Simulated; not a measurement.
**TcTe2 (1H sheet): how robust is the cRPA U?**

What does U in TcTe2 (1H sheet) depend on besides the window?

Main program and level: unnamed code; constrained RPA on PBEsol, plane waves, PAW.

### Step 1. Starting point

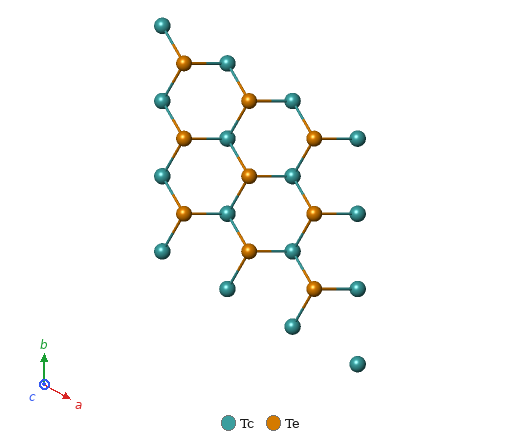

Start, viewed from above; technetium teal, tellurium orange. 3×3×1 cells are drawn. Bonds to atoms that aren't drawn are left out. Some periodic images of atoms are drawn too.

The cell holds 3 atoms: 1 Tc and 2 Te. Cell: a = 3.617 Å, b = 3.617 Å, c = 31.232 Å, α = 90.0°, β = 90.0°, γ = 120.0°. Vacuum lies along c.

The structure was relaxed with PBEsol. The structure was generated from a model, not taken from a measurement. The runs that relaxed it are not among those shown. The program's search for lower electronic states was switched off, so nothing shows that the state found is the lowest. Spin-orbit coupling is left out unless a step names it. The default PAW set here is soft_2. Its files were made with PBE. The Coulomb interaction is cut off across the vacuum.

### Step 2. Base: Tc d + anion p, bands v8 to c3, 6×6×1 mesh, medium accuracy

Constrained RPA screens the interaction with every transition except those inside the target bands, which a later many-body model would treat itself.

input.yaml

```yaml
crystal:
  lattice:
    - [-3.13204895, 1.8082893, 0.0]
    - [0.0, -3.61657861, 0.0]
    - [0.0, 0.0, 31.23161672]
  atoms:
    - { symbol: Tc, position: [0.0, 0.0, 0.3096908754] }
    - { symbol: Te, position: [0.3333333333, 0.6666666667, 0.362565765] }
    - { symbol: Te, position: [0.3333333333, 0.6666666667, 0.2568159858] }
  periodic: [true, true, false]
kpoints:
  mp_grid: { grid: [6, 6, 1] }
hamiltonian:
  xc: pbesol
scf:
  occupations: { method: gaussian, width: 0.08 }
  n_extra_bands: 19
  max_iter: 150
  lower_state_search: "off"
output:
  crpa:
    kmesh: [6, 6, 1]
    target_bands: [v8, c3]
    projections: [{ species: Tc, l: d, shell: 4 }, { species: Te, l: p, shell: 5 }]
  local_orbitals:
    kmesh: [12, 12, 1]
    orbitals: [{ species: Tc, l: d, shell: 4 }, { species: Te, l: p, shell: 5 }]
    window: { bands: [v8, c3] }
    seedname: lo
```

The run is started by

```
> dft run input.yaml --threads 8 --pin off --max-ram 14745MiB --backend cpu --events-out ev --progress --plain --runs-dir out
```

Numbers of over 12 decimals in the logs are rounded to 6 here.

Log:

```text
scf.n_extra_bands = 19 over 24 filled bands (N_el = 47.0): the run solves 43 bands
Engine: dft, aarch64-unknown-linux-gnu
Pseudopotentials: kind: paw
Pseudopotential: Tc, paw, valence charge 15, recommended cutoff 500 eV (normal), Tc.paw
Pseudopotential: Te, paw, valence charge 16, recommended cutoff 420 eV (normal), Te.paw
Functional definition: PBEsol
  exchange = pbesol_x
  correlation = pbesol_c
Crystal: 3 atoms, lattice volume = 353.770 Å³
Basis set: ecut = 500 eV, 9089 PW (Γ)
Bands: 43, of which v1, the nominal top of the filled ones, is band 24 counted from 1 (23 counted from 0)
Symmetry: 12 space group operations
Space group: P-6m2 (ITA 187), of the structure as read, at distance tolerance 7.1e-5 Å
k-points: 7 of 36 (time reversal used)
Non-local potential: Tc, projectors of the file, l = 0: 3, l = 1: 3, l = 2: 2, l = 3: 2
Non-local potential: Te, projectors of the file, l = 0: 2, l = 1: 2, l = 2: 2, l = 3: 2
PAW form: soft (Blöchl's): semilocal exchange-correlation on the pseudo side does not see the compensation charge
PAW frozen core: Tc, regenerated for the run's functional, and the local potential with it (the file was generated under x = pbe(κ = 0.804, μ = 0.219515), c = pbe(β = 0.066725))
PAW frozen core: Te, regenerated for the run's functional, and the local potential with it (the file was generated under x = pbe(κ = 0.804, μ = 0.219515), c = pbe(β = 0.066725))
PAW one-centre angular grid: Tc, 590 points (default); XC on 64 Gauss nodes
PAW one-centre angular grid: Te, 590 points (default); XC on 64 Gauss nodes
Initial density: superposition of atomic densities (neutral atoms: chi_scale 0, normalization atom)
Initial wavefunctions: pseudopotential atomic-orbital guess
Functional: x = pbesol(κ = 0.804, μ = 0.123457), c = pbesol(β = 0.046)
SCF iter   1: F=—  HF=-19142.637931 eV  |F-HF|=—  |Δ(HF+E_count)|=         —  Δρ=3.29e-2  dr2=1.42e1  ethr=3.10e-3  ⟨swp⟩=13.4  Hψ=2298  notcnv=0  defer=46
preconditioner: auto → LDOS  [insulator: Δε(μ)=0.239 eV  Ē_g=12.707 eV  σ=0.080 eV  W_gap=0.67  n_scr=18 (ndim 8)  ℏωp=8.6 eV  f_vac=0.756  D(μ)=1.07/eV (n_scr^D=6)  ε∞_Penn≈1.5  β→1.0]
SCF iter   2: F=—  HF=-19143.120732 eV  |F-HF|=—  |Δ(HF+E_count)|=   4.83e-1  Δρ=4.42e-2  dr2=1.95e1  ethr=3.10e-3  ⟨swp⟩=4.7  Hψ=672  notcnv=0  defer=90
SCF iter   3: F=—  HF=-19140.885528 eV  |F-HF|=—  |Δ(HF+E_count)|=    2.24e0  Δρ=9.64e-3  dr2=6.01e-1  ethr=3.10e-3  ⟨swp⟩=5.0  Hψ=663  notcnv=0  defer=91
SCF iter   4: F=—  HF=-19140.820378 eV  |F-HF|=—  |Δ(HF+E_count)|=   6.52e-2  Δρ=2.41e-3  dr2=1.65e-2  ethr=1.28e-3  ⟨swp⟩=3.6  Hψ=446  notcnv=0  defer=90
SCF iter   5: F=—  HF=-19140.812903 eV  |F-HF|=—  |Δ(HF+E_count)|=   7.47e-3  Δρ=9.12e-4  dr2=2.66e-3  ethr=3.51e-5  ⟨swp⟩=4.0  Hψ=551  notcnv=0  defer=90
[...]
Harris-Foulkes:  -19140.812323 eV  (|F-HF|=2.25e-8)
Internal energy: -19140.808891 eV  (E = F + TS)
E sigma→0 (E₀):  -19140.810607 eV
Entropy (-TS):   -0.003432 eV (-1.144 meV/atom)
Fermi energy:    -4.035586 eV
--- Per-component energies (eV) ---
  E_band       = -1404.361721
  E_kinetic    = 989.875408
  E_local      = -112042.464371  (includes V_loc(G=0)·N_el)
  E_nonlocal   = -326.451611
  E_hartree    = 55680.862660
  E_xc         = -485.141488
  E_vxc        = -503.060129  (∫ρ·V_xc dr)
  E_paw        = -12390.255947  (= ΣΔE_a)
  E_vpaw       = -883.978464  (= ΣTr[D̂ρ^β])
  E_aug_tail   = -0.000086  (compensation charges beyond the density's cutoff)
  E_ewald      = 49431.790069
  E_core_change = 0.976475  (= ΣΔE_core)
  E_smearing   = -0.003432  (= −TS)
  E_closure    = 0.000000  (closes the sum)
  Σ components = -19140.812323   (vs F -19140.812323, Δ=0.00e0)
--- Band table (eV; the first three rows and the last of 7) ---
  k-point 0: bands = [... 20 lower, -6.4885, -6.0977, -5.3023, -2.1418, -2.1418, -1.7987, -1.7987, -0.5995, ... 15 higher]
  k-point 1: bands = [... 20 lower, -6.8591, -5.5687, -5.5193, -3.0882, -3.0434, -2.5325, -1.8722, -0.1324, ... 15 higher]
  k-point 2: bands = [... 20 lower, -6.3678, -6.0746, -6.0579, -3.7891, -3.6787, -2.4953, -1.5278, 0.2326, ... 15 higher]
  k-point 6: bands = [... 20 lower, -7.7629, -6.5239, -5.4561, -4.7318, -3.0884, -3.0836, -1.2590, -0.0706, ... 15 higher]
  the weakly bound empty levels are not read free of the cell's end (no_gap_told)
--- cRPA (band scheme, projected local orbitals): target bands 17..27 (1-based), 11 Wannier function(s), 6×6×1 mesh, 54 bands' worth read of 59 solved, ecut_chi 136.0 eV, v(q+G=0) probe_charge, pair densities all_electron ---
  bands read: the sum over 54 bands ends inside a degenerate multiplet in 1 slot, whose members it reads at an even weight; the widest, k=0: bands 54 to 55 (counted from 1) at 1/2 each
  χ-basis size per q: N_G = 1248..1314
  window electrons = 15.0000, filled by tetrahedron_uncorrected; constrained ε̄⁻¹(q = 0, 0) head = 0.788787; min gauge Gram eig = 0.6789
  Kanamori averages over each shell's own Wannier functions (sites counted from 0, functions from 1):
  Each shell's averages of U are screened by what lies outside the whole window alone: parameters of one model of all the shells.
    Site 0, 4D, 5 of 5 d orbitals (Wannier functions 1, 2, 3, 4, 5; wannier90's mr 1, 2, 3, 4, 5):
      screened: U = 5.8767 eV, U' = 5.1164 eV, J = 0.3888 eV
      screened, to within: U = 1.7e-2 eV, U' = 1.7e-2 eV, J = 6.4e-4 eV
      bare: V = 13.8704 eV, V' = 12.8525 eV, J = 0.5175 eV
    Site 1, 5P, 3 of 3 p orbitals (Wannier functions 6, 7, 8; wannier90's mr 1, 2, 3):
      screened: U = 5.0860 eV, U' = 4.3939 eV, J = 0.3599 eV
      screened, to within: U = 1.6e-2 eV, U' = 1.6e-2 eV, J = 5.5e-4 eV
      bare: V = 9.7076 eV, V' = 8.6071 eV, J = 0.5729 eV
    Site 2, 5P, 3 of 3 p orbitals (Wannier functions 9, 10, 11; wannier90's mr 1, 2, 3):
      screened: U = 5.0860 eV, U' = 4.3939 eV, J = 0.3599 eV
      screened, to within: U = 1.6e-2 eV, U' = 1.6e-2 eV, J = 5.5e-4 eV
      bare: V = 9.7076 eV, V' = 8.6071 eV, J = 0.5729 eV
  Hermiticity witness max|P − P†| over intra, direct and exchange elements: 7.55e-15 eV (screened), 1.78e-15 eV (bare)
  Reality witness max|Im| over intra, direct and exchange elements: 2.75e-9 eV (screened), 4.71e-12 eV (bare)
[key lines of the parts left out:]
SCF converged after 9 iterations
Free energy (F): -19140.812323 eV
```

It took 8.9 min on 8 threads of Arm Neoverse V2, shared host; peak memory 4.8 GiB.

Numbers from this step:

| Property | Result |
| --- | --- |
| U | 5.877 eV |
| U prime (inter-orbital) | 5.116 eV |
| J | 0.3888 eV |
| bare V | 13.87 eV |
| bare J | 0.5175 eV |
| stated bound on U | 0.01664 eV |
| U over bare V | 0.4237 |
| electrons in the window | 15.00 |
| head of the constrained inverse dielectric matrix | 0.7888 |
| least eigenvalue of the projection's overlap | 0.6789 |
| target functions | 11 |
| bands in the sums | 54 |
| r.m.s. miss of the model bands | 0.001138 eV |
| width of the target bands | 9.140 eV |
| weight of the projected orbitals in the window | 0.9380 |

On the Tc d shell, screening brings the on-site interaction from 13.9 eV down to U = 5.88 eV.

### Step 3. Changed: 3×3×1 mesh

input.yaml, the sections that differ from step 2:

```yaml
output:
  crpa:
    kmesh: [3, 3, 1]
    target_bands: [v8, c3]
    projections: [{ species: Tc, l: d, shell: 4 }, { species: Te, l: p, shell: 5 }]
# crystal, kpoints, hamiltonian, scf: as in step 2
```

Log:

```text
[...]
Crystal: 3 atoms, lattice volume = 353.770 Å³
Basis set: ecut = 500 eV, 9089 PW (Γ)
Bands: 43, of which v1, the nominal top of the filled ones, is band 24 counted from 1 (23 counted from 0)
[... 1 set-up line as in the run before ...]
[...]
k-points: 7 of 36 (time reversal used)
[...]
SCF iter   1: F=—  HF=-19142.637931 eV  |F-HF|=—  |Δ(HF+E_count)|=         —  Δρ=3.29e-2  dr2=1.42e1  ethr=3.10e-3  ⟨swp⟩=13.4  Hψ=2298  notcnv=0  defer=46
[...]
SCF iter   9: F=-19140.812323 eV  HF=-19140.812323 eV  |F-HF|=2.25e-8  |Δ(HF+E_count)|=   1.50e-7  Δρ=2.31e-6  dr2=8.07e-9  ethr=2.13e-10  ⟨swp⟩=24.1  Hψ=2646  notcnv=0
SCF 1 converged in 9 iterations: F = -19140.812323 eV  dr2 = 8.07e-9
[...]
NSCF: frozen V_eff on 3 k-points
[...]
cRPA screening: q 1/9
cRPA screening: q 2/9
cRPA screening: q 4/9
cRPA screening: q 8/9 (q-point 5)
SCF converged after 9 iterations
[...]
k-point 2: bands = [... 20 lower, -6.3678, -6.0746, -6.0579, -3.7891, -3.6787, -2.4953, -1.5278, 0.2326, ... 15 higher]
  k-point 6: bands = [... 20 lower, -7.7629, -6.5239, -5.4561, -4.7318, -3.0884, -3.0836, -1.2590, -0.0706, ... 15 higher]
  the weakly bound empty levels are not read free of the cell's end (no_gap_told)
[...]
χ-basis size per q: N_G = 1248..1286
[...]
screened: U = 5.8566 eV, U' = 5.0921 eV, J = 0.3884 eV
      screened, to within: U = 2.0e-2 eV, U' = 2.0e-2 eV, J = 7.3e-4 eV
      bare: V = 13.9568 eV, V' = 12.9326 eV, J = 0.5174 eV
    Site 1, 5P, 3 of 3 p orbitals (Wannier functions 6, 7, 8; wannier90's mr 1, 2, 3):
      screened: U = 5.1945 eV, U' = 4.4870 eV, J = 0.3699 eV
      screened, to within: U = 1.8e-2 eV, U' = 1.8e-2 eV, J = 6.5e-4 eV
      bare: V = 9.9523 eV, V' = 8.8306 eV, J = 0.5854 eV
    Site 2, 5P, 3 of 3 p orbitals (Wannier functions 9, 10, 11; wannier90's mr 1, 2, 3):
      screened: U = 5.1945 eV, U' = 4.4870 eV, J = 0.3699 eV
      screened, to within: U = 1.8e-2 eV, U' = 1.8e-2 eV, J = 6.5e-4 eV
      bare: V = 9.9523 eV, V' = 8.8306 eV, J = 0.5854 eV
[...]
[key lines of the parts left out:]
Free energy (F): -19140.812323 eV
Fermi energy:    -4.035586 eV
```

Wall time 94 s (8 threads); peak memory 3.9 GiB; 12 min of CPU time.

Numbers from this step:

```yaml
u: 5.857 eV
u_prime_inter_orbital: 5.092 eV
j: 0.3884 eV
bare_v: 13.96 eV
bare_j: 0.5174 eV
stated_bound_on_u: 0.01921 eV
u_over_bare_v: 0.4196
electrons_in_the_window: 15.00
head_of_the_constrained_inverse_dielectric_matrix: 0.7488
least_eigenvalue_of_the_projection_s_overlap: 0.7058
target_functions: 11
bands_in_the_sums: 54
width_of_the_target_bands: 9.140 eV
weight_of_the_projected_orbitals_in_the_window: 0.9380
```

On the Tc d shell, screening brings the on-site interaction from 14.0 eV down to U = 5.86 eV.

### Step 4. Changed: accuracy low

Edit input.yaml of step 3 so:

```diff
@@ -21,4 +21,5 @@
   crpa:
-    kmesh: [3, 3, 1]
+    kmesh: [6, 6, 1]
     target_bands: [v8, c3]
     projections: [{ species: Tc, l: d, shell: 4 }, { species: Te, l: p, shell: 5 }]
+    accuracy: low
```

Log:

```text
[...]
Crystal: 3 atoms, lattice volume = 353.770 Å³
Basis set: ecut = 500 eV, 9089 PW (Γ)
Bands: 43, of which v1, the nominal top of the filled ones, is band 24 counted from 1 (23 counted from 0)
[... 1 set-up line as in the run before ...]
[...]
k-points: 7 of 36 (time reversal used)
[...]
screened: U = 5.0863 eV, U' = 4.3954 eV, J = 0.3592 eV
      screened, to within: U = 1.6e-1 eV, U' = 1.6e-1 eV, J = 6.4e-3 eV
      bare: V = 9.7076 eV, V' = 8.6071 eV, J = 0.5729 eV
    Site 2, 5P, 3 of 3 p orbitals (Wannier functions 9, 10, 11; wannier90's mr 1, 2, 3):
      screened: U = 5.0863 eV, U' = 4.3954 eV, J = 0.3592 eV
      screened, to within: U = 1.6e-1 eV, U' = 1.6e-1 eV, J = 6.4e-3 eV
      bare: V = 9.7076 eV, V' = 8.6071 eV, J = 0.5729 eV
[...]
[key lines of the parts left out:]
SCF converged after 9 iterations
Free energy (F): -19140.812323 eV
Fermi energy:    -4.035586 eV
```

Run time: 9.3 min. Hardware: 8 threads; peak memory 4.5 GiB; 72 min of CPU time.

This step gave:

```yaml
u: 5.878 eV
u_prime_inter_orbital: 5.119 eV
j: 0.3883 eV
bare_v: 13.87 eV
bare_j: 0.5175 eV
stated_bound_on_u: 0.1548 eV
u_over_bare_v: 0.4238
electrons_in_the_window: 15.00
head_of_the_constrained_inverse_dielectric_matrix: 0.7888
least_eigenvalue_of_the_projection_s_overlap: 0.6789
target_functions: 11
bands_in_the_sums: 54
width_of_the_target_bands: 9.140 eV
weight_of_the_projected_orbitals_in_the_window: 0.9380
```

On the Tc d shell, screening brings the on-site interaction from 13.9 eV down to U = 5.88 eV.

### Step 5. Changed: sums over states

Edit input.yaml of step 4 so:

```diff
@@ -24,2 +24,4 @@
     projections: [{ species: Tc, l: d, shell: 4 }, { species: Te, l: p, shell: 5 }]
-    accuracy: low
+    accuracy: sum_over_states
+    n_empty_bands: 48
+    ecut_chi: 70
```

Log:

```text
[...]
Crystal: 3 atoms, lattice volume = 353.770 Å³
Basis set: ecut = 500 eV, 9089 PW (Γ)
Bands: 43, of which v1, the nominal top of the filled ones, is band 24 counted from 1 (23 counted from 0)
[... 1 set-up line as in the run before ...]
[...]
k-points: 7 of 36 (time reversal used)
[...]
screened: U = 6.1530 eV, U' = 5.3184 eV, J = 0.4290 eV
      bare: V = 13.8704 eV, V' = 12.8525 eV, J = 0.5175 eV
    Site 1, 5P, 3 of 3 p orbitals (Wannier functions 6, 7, 8; wannier90's mr 1, 2, 3):
      screened: U = 5.2898 eV, U' = 4.4931 eV, J = 0.4140 eV
      bare: V = 9.7076 eV, V' = 8.6071 eV, J = 0.5729 eV
    Site 2, 5P, 3 of 3 p orbitals (Wannier functions 9, 10, 11; wannier90's mr 1, 2, 3):
      screened: U = 5.2898 eV, U' = 4.4931 eV, J = 0.4140 eV
      bare: V = 9.7076 eV, V' = 8.6071 eV, J = 0.5729 eV
[...]
[key lines of the parts left out:]
SCF converged after 9 iterations
Free energy (F): -19140.812323 eV
Fermi energy:    -4.035586 eV
```

Wall time 41 s (8 threads); peak memory 1.8 GiB; 5.1 min of CPU time.

This variant gives U = 6.15 eV against 5.88 eV. It is a finite sum over empty states with no bound on its error and stays out of the table below.

### Step 6. Changed: more bands than orbitals

Edit input.yaml of step 5 so:

```diff
@@ -22,6 +22,3 @@
     kmesh: [6, 6, 1]
-    target_bands: [v8, c3]
+    target_bands: [v8, c4]
     projections: [{ species: Tc, l: d, shell: 4 }, { species: Te, l: p, shell: 5 }]
-    accuracy: sum_over_states
-    n_empty_bands: 48
-    ecut_chi: 70
```

Log:

```text
Error: invalid value for `output.crpa.projections`: 11 orbital(s) selected but the target window spans 12 band(s); name one orbital per band of it
```

Elapsed: 0.1 s, on 8 threads; peak memory 0.079 GiB.

The input was rejected at the start.

The program's message: “Error: invalid value for `output.crpa.projections`: 11 orbital(s) selected but the target window spans 12 band(s); name one orbital per band of it”

The fault put into this input: more bands than orbitals.

### Step 7. Changed: r2SCAN

This step: constrained RPA on r2SCAN, plane waves, PAW.

Edit input.yaml of step 6 so:

```diff
@@ -13,3 +13,3 @@
 hamiltonian:
-  xc: pbesol
+  xc: r2scan
 scf:
@@ -22,3 +22,3 @@
     kmesh: [6, 6, 1]
-    target_bands: [v8, c4]
+    target_bands: [v8, c3]
     projections: [{ species: Tc, l: d, shell: 4 }, { species: Te, l: p, shell: 5 }]
```

Log:

```text
[...]
Crystal: 3 atoms, lattice volume = 353.770 Å³
Basis set: ecut = 500 eV, 9089 PW (Γ), exchange–correlation on 108×108×960 points (64 copies of the dense FFT grid, shifted against one another)
Bands: 43, of which v1, the nominal top of the filled ones, is band 24 counted from 1 (23 counted from 0)
[... 1 set-up line as in the run before ...]
[...]
k-points: 7 of 36 (time reversal used)
[...]
screened: U = 5.3103 eV, U' = 4.5971 eV, J = 0.3697 eV
      screened, to within: U = 1.7e-2 eV, U' = 1.7e-2 eV, J = 5.9e-4 eV
      bare: V = 9.7750 eV, V' = 8.6596 eV, J = 0.5790 eV
    Site 2, 5P, 3 of 3 p orbitals (Wannier functions 9, 10, 11; wannier90's mr 1, 2, 3):
      screened: U = 5.3103 eV, U' = 4.5971 eV, J = 0.3697 eV
      screened, to within: U = 1.7e-2 eV, U' = 1.7e-2 eV, J = 5.9e-4 eV
      bare: V = 9.7750 eV, V' = 8.6596 eV, J = 0.5790 eV
[...]
[key lines of the parts left out:]
SCF converged after 9 iterations
Free energy (F): -19399.508605 eV
Fermi energy:    -4.139290 eV
```

Wall time 11 min (8 threads); peak memory 5.3 GiB; 84 min of CPU time.

Numbers from this step:

| Quantity | Value |
| --- | --- |
| U | 6.187 eV |
| U prime (inter-orbital) | 5.408 eV |
| J | 0.3972 eV |
| bare V | 14.00 eV |
| bare J | 0.5227 eV |
| stated bound on U | 0.01784 eV |
| U over bare V | 0.4419 |
| electrons in the window | 15.00 |
| head of the constrained inverse dielectric matrix | 0.8028 |
| least eigenvalue of the projection's overlap | 0.6872 |
| target functions | 11 |
| bands in the sums | 54 |
| width of the target bands | 9.627 eV |
| weight of the projected orbitals in the window | 0.9398 |

On the Tc d shell, screening brings the on-site interaction from 14.0 eV down to U = 6.19 eV.

### Step 8. Side by side

Times are wall times on 8 threads of Arm Neoverse V2, shared host, good to a factor of about two.

| run | bare V (eV) | U (eV) | J (eV) | bound on U (eV) | width (eV) | time |
| --- | --- | --- | --- | --- | --- | --- |
| target window | 13.87 | 5.877 | 0.389 | 0.0166 | 9.14 | 8.9 min |
| 3×3×1 mesh | 13.96 | 5.857 | 0.388 | 0.0192 | 9.14 | 94 s |
| accuracy low | 13.87 | 5.878 | 0.388 | 0.1548 | 9.14 | 9.3 min |
| r2SCAN | 14.00 | 6.187 | 0.397 | 0.0178 | 9.63 | 11 min |

### Step 9. What came out

```yaml
target_window: U 5.88 eV, J 0.39 eV
3x3x1_mesh: U 5.86 eV, J 0.39 eV
accuracy_low: U 5.88 eV, J 0.39 eV
r2scan: U 6.19 eV, J 0.40 eV
```

What this shows: 3×3×1 mesh moves U by −0.02 eV (within the solver's bounds, for the mean over orbitals) at 0.18 times the time. Accuracy low moves U by +0.002 eV (within the solver's bounds, for the mean over orbitals). r2SCAN moves U by +0.31 eV. The printed bound covers the solver alone, not the mesh, and no denser mesh than the base was run. The parent state is non-magnetic and the interaction static (zero frequency); U depends on the window and the orbitals, so it belongs to this model alone. A window that holds the anion p bands defines a model with explicit ligands; its U belongs to that model and is not the U of DFT+U.

[Paths, hosts, dates, memory and timing lines, banners, echoed tables and standing remarks are left out of the program output.]

[Logs are printed without paths, hosts, clocks, repeated set-up lines and the standing remarks that a program may print on its own settings, such as how far it seeks lower states.]

[Runs of the session that timed out or met a known fault of the program may be left out.]

[Hosts, paths, dates, database ids (printed as entryN), source tags and the programs' standing remarks are cut or masked in the printed files.]
